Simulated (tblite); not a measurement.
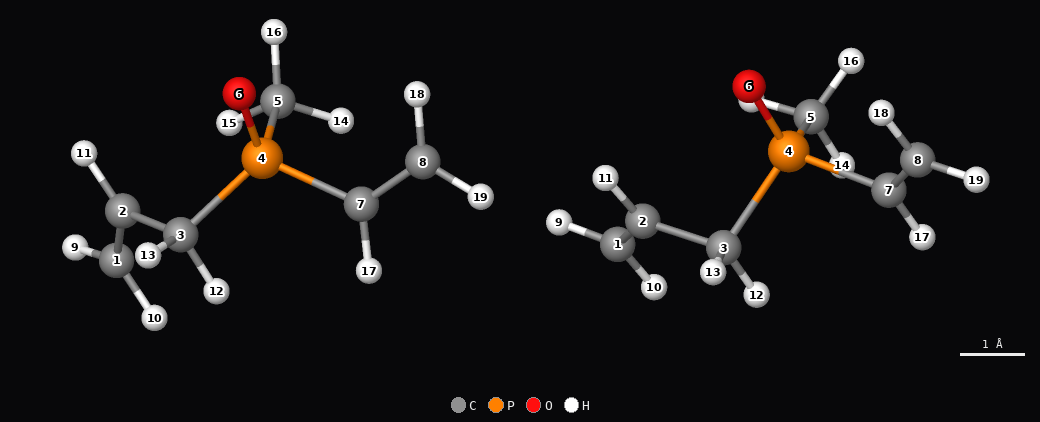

Two geometries of C6H11OP, drawn at one scale. One is the start of a relaxation, the other its converged end. Style: ball-and-stick. Shown at a tilt.

These are results of GFN2-xTB geometry optimisation, gas phase in tblite, not measurements. 

### Which one is relaxed?

The right one is the relaxed one. Over 117 geometry steps the energy falls by 67.2 kJ/mol. The atom that moves furthest after the best rigid fit is H18 (1.19 Å). By element the largest moves are H 1.19 Å, C 0.64 Å, O 0.53 Å, P 0.32 Å. Some distances before and after: C3–P4 1.803 → 1.853 Å, C5–H14 1.129 → 1.085 Å, P4–O6 1.507 → 1.467 Å, P4–C7 1.780 → 1.817 Å. Among the angles between lasting bonds that change: C3–P4–C7 113.6° → 104.3°, P4–C3–H12 103.6° → 111.0°, C2–C3–P4 114.3° → 107.1°. Among other motions, groups turn about P4–C5 by about 50°, P4–C7 by about 40°, C3–P4 by about 30°.
